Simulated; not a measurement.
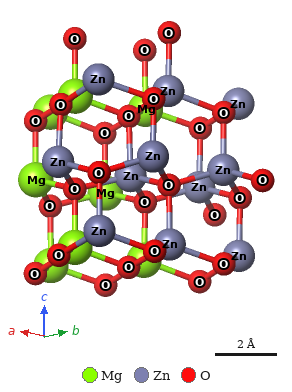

Starting structure of crystalline Mg$_{18}$Zn$_{30}$O$_{48}$ (a generated structure, set up in P1). A ball-and-stick model of the atoms within 5.0 Å of the atom that moves most (axes of the cell of the calculation), seen from a free direction.

All numbers below come from an electronic-structure code, DFT, PBEsol, PAW, plane waves.

Set-up: plane-wave cutoff 420 eV; k-point mesh 1 × 1 × 1; mesh shifted by (0.25, 0.25, 0.25); no spin polarisation; cell relaxed at fixed alpha, beta, gamma; force threshold 0.03 eV/Å; at most 80 steps.

```
Mg Zn O
1.0
     9.77187    0.00000    0.00000
     0.00000   11.28358    0.00000
     0.00000    0.00000   10.28487
Mg Zn O
18 30 48
Direct
  0.16869 0.08367 0.24621
  0.16888 0.08238 0.74603
  0.00049 0.33596 0.24813
  0.99873 0.33352 0.75112
  0.49939 0.08186 0.24743
  0.49523 0.08406 0.74762
  0.83153 0.08166 0.25389
  0.83473 0.08678 0.74792
  0.66744 0.33741 0.24602
  0.66913 0.33225 0.74974
  0.99998 0.16559 0.49885
  0.99787 0.16694 0.99816
  0.33544 0.16917 0.50018
  0.33427 0.16473 0.99902
  0.66965 0.16763 0.49484
  0.66708 0.16750 0.99556
  0.16423 0.91283 0.49340
  0.83365 0.41794 0.49623
  0.33367 0.33261 0.24921
  0.33255 0.33320 0.74703
  0.16550 0.57963 0.24694
  0.16629 0.58450 0.74750
  0.99907 0.83315 0.24530
  0.99892 0.83275 0.74953
  0.50180 0.58196 0.24905
  0.50174 0.58421 0.74815
  0.33395 0.83392 0.24490
  0.33095 0.83423 0.74826
  0.83466 0.58106 0.24981
  0.83167 0.58450 0.74461
  0.66727 0.83069 0.24442
  0.66682 0.83452 0.74698
  0.16526 0.41678 0.49701
  0.17145 0.41493 0.99912
  0.00135 0.66596 0.50128
  0.00302 0.66540 0.00105
  0.50018 0.41645 0.49576
  0.50005 0.41524 0.99926
  0.33109 0.66551 0.49757
  0.33300 0.66404 0.99697
  0.16872 0.91879 0.99751
  0.82938 0.41773 0.99438
  0.66368 0.66542 0.49793
  0.66596 0.66368 0.99908
  0.49559 0.91530 0.49568
  0.49925 0.91658 0.99662
  0.83628 0.91858 0.49536
  0.83494 0.91820 0.99745
  0.99943 0.16780 0.19170
  0.00072 0.16820 0.68916
  0.33434 0.16600 0.19221
  0.33409 0.16587 0.69085
  0.16388 0.42006 0.18791
  0.16856 0.41562 0.69206
  0.00195 0.66790 0.19054
  0.99620 0.66657 0.68982
  0.66452 0.16254 0.19259
  0.66866 0.17025 0.69188
  0.49753 0.41845 0.19264
  0.49955 0.41684 0.68841
  0.32927 0.66757 0.18822
  0.33421 0.66533 0.68961
  0.16725 0.91707 0.19067
  0.16674 0.91540 0.68758
  0.83508 0.41502 0.19033
  0.83512 0.41418 0.69375
  0.66692 0.66672 0.18721
  0.66615 0.66658 0.68915
  0.50318 0.91680 0.19240
  0.50097 0.91684 0.69226
  0.83091 0.91740 0.19265
  0.83183 0.92050 0.69200
  0.16632 0.08347 0.44412
  0.16789 0.08242 0.94069
  0.00188 0.33561 0.43719
  0.00006 0.33346 0.94281
  0.49872 0.08338 0.44225
  0.50000 0.08225 0.93948
  0.33181 0.33229 0.44301
  0.33290 0.33313 0.94120
  0.17183 0.58406 0.43824
  0.16576 0.58305 0.93981
  0.00015 0.83274 0.44404
  0.99831 0.83378 0.94329
  0.83044 0.08299 0.44134
  0.83414 0.08412 0.94370
  0.66835 0.33488 0.44014
  0.66601 0.33528 0.94109
  0.49753 0.58177 0.43904
  0.49775 0.58615 0.93935
  0.33212 0.83367 0.44226
  0.33333 0.83213 0.94014
  0.83130 0.58276 0.44154
  0.83234 0.58223 0.93948
  0.66465 0.83251 0.43853
  0.66786 0.83143 0.93928
```

Question: Where does the relaxation end?

Answer: The energy falls by 7.7 meV per atom in 5 geometry steps. Largest force component: 0.9 eV/Å at the start, 0.0015 eV/Å at the end. Pressure: 0.21 GPa at the start and −0.01 GPa at the end. Zn42 moves most relative to the cell: 0.079 Å along [1 0 2]. By element the largest moves are Zn 0.079 Å, Mg 0.076 Å, O 0.064 Å. The volume changes by +0.1 %, with a 9.772 → 9.759 Å (−0.1 %), b 11.284 → 11.231 Å (−0.5 %), c 10.285 → 10.355 Å (+0.7 %). Near-neighbour distances that change, for instance: Mg9–O57 2.048 → 1.974 Å, Zn21–O53 1.900 → 1.965 Å, Mg10–O58 1.922 → 1.978 Å, Zn42–O88 1.927 → 1.979 Å. Bond angles that change, for instance: O65–Zn42–O76 103.6° → 108.0°, Mg10–O88–Mg16 105.5° → 108.9°, O53–Zn34–O80 110.8° → 107.6°. The space group stays P1 (No. 1).

Step by step:

```
step  E − E(0), meV/atom  largest force component, eV/Å  pressure, GPa
   0                0.00                         0.9014           0.21
   1               -4.58                         0.5679           0.10
   2               -7.63                         0.0167           0.00
   3               -7.71                         0.0166           0.01
   4               -7.71                         0.0015          -0.01
   5               -7.73                         0.0015          -0.01
```

The end point in the same view:

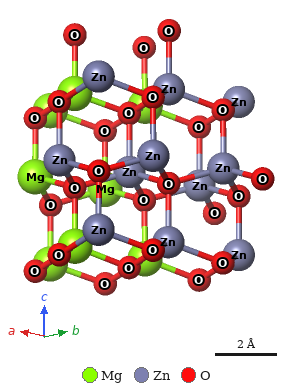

The run behind this (96 atoms in its input) took 9.5 s on one NVIDIA GB300 GPU, with 8 threads of Arm Neoverse V2. Launch command: `dft run in.yaml --threads 8 --pin off --max-ram 118750MiB --runs-dir r --events-out ev --progress --plain --backend cuda --devices 0,`. The host was shared, and the program was a development build.
